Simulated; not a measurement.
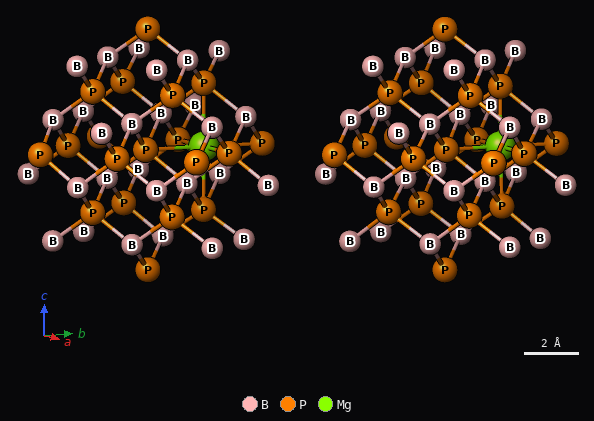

Two geometries of a defect cell of composition B$_{32}$P$_{32}$Mg, drawn at one scale. One is the start of a relaxation, the other its converged end. Style: ball-and-stick. Shown: the atoms within 5.0 Å of the atom that moves most (axes of the cell of the calculation (origin shifted)), slightly off an axis.

These are results of DFT, PBEsol, PAW, plane waves, not measurements. (plane-wave cutoff 420 eV; k-point mesh 1 × 1 × 1; mesh shifted by (0.25, 0.25, 0.25); collinear spin; atoms relaxed in a fixed cell; force threshold 0.03 eV/Å; at most 80 steps)

Q: Which of the two is the end point?

A: The left one is the relaxed one. After 4 geometry steps the energy has fallen by 2.525 eV per cell of the calculation. Largest force component: 4.3 eV/Å at the start, 0.016 eV/Å at the end. A P atom moves most: 0.15 Å along −b. By element the largest moves are P 0.15 Å, B 0.14 Å, Mg 0.03 Å. The cell stays as it was. Among the contacts that change: Mg–P 2.196 → 2.375 Å, B–P 1.913 → 2.077 Å, B–Mg 1.922 → 2.082 Å, Mg–P 2.233 → 2.377 Å. Bond angles that change, for instance: B–P–B 108.2° → 115.3°, B–P–B 109.3° → 115.4°, B–P–B 108.1° → 114.2°.

Cost: the PBEsol relaxation behind this (65 atoms in its input) took 53 s of wall time on 7 threads of Arm Neoverse V2. Launch command: `dft run in.yaml --threads 7 --pin off --max-ram 13300MiB --runs-dir r --events-out ev --progress --plain`. The host was shared with other jobs. The program was a development build.
